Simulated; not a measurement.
# Where Br sits on Ag(100)

Br atoms on one face of an Ag(100) slab of four planes, one for every four atoms of the outermost plane. The atoms were relaxed with PBE. Deeper planes are drawn paler.

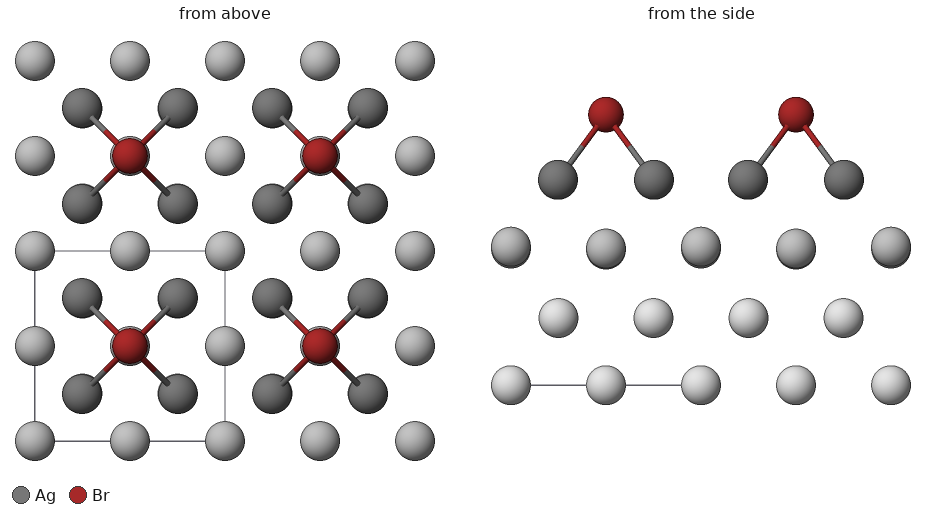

Each Br sits in a hollow between four atoms, 1.98 Å above the outermost plane of Ag, with Br–Ag distances of 2.86 Å. Whether another site would be lower in energy isn't told by this run.

The run (relaxation of atoms and DOS, PBE, Ag16Br, 17 atoms, k-mesh 6×6×1, cutoff 420 eV) took 2.5 min on 4 threads of Arm Neoverse V2, shared host.
